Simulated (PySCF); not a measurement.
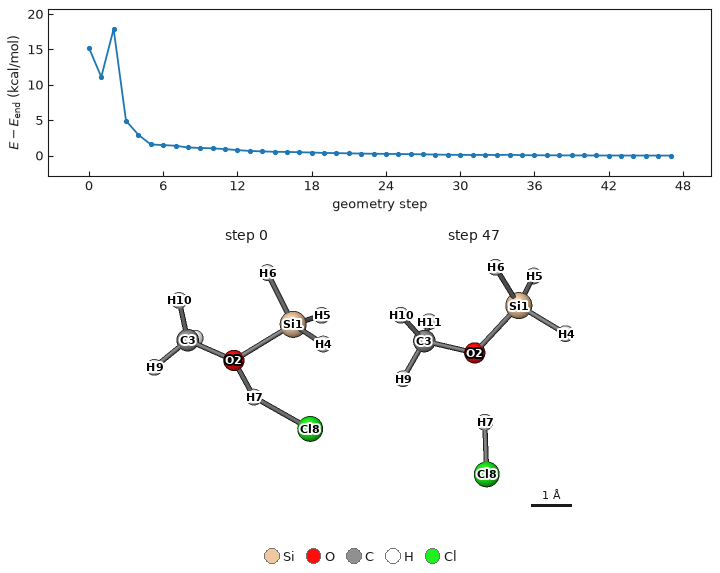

First and last geometry of a relaxation of CH₇ClOSi (started from a transition state, displaced along its imaginary mode), with the history of the run. A ball-and-stick model, seen at a tilt.

Method: RKS PBE0-D4/def2-TZVP, density fitting (PySCF 2.14.0). 

Q: What do the curves and the structures tell?

A: It converged. The atom that moves furthest after the best rigid fit is Cl8 (1.80 Å). Largest moves by element: Cl 1.80 Å, H 1.05 Å, Si 0.47 Å, O 0.45 Å, C 0.27 Å. Near-neighbour distances that change, for instance: Si1–Cl8 2.769 → 4.302 Å, Si1–H7 2.131 → 3.048 Å, O2–H7 1.096 → 1.759 Å, H7–Cl8 1.643 → 1.306 Å. Bonds break, among them: O2–H7 (1.10 → 1.76 Å). Bond angles that change, for instance: O2–Si1–H6 96.1° → 109.9°, H4–Si1–H5 119.5° → 111.2°, O2–Si1–H4 110.0° → 105.7°. After 47 geometry steps the energy has fallen by 15.2 kcal/mol.

A run of the PBE0-D4/def2-TZVP calculation behind this (11 atoms in its input) took 10 min on 4 threads of Arm Neoverse V1. The host was shared with other jobs.
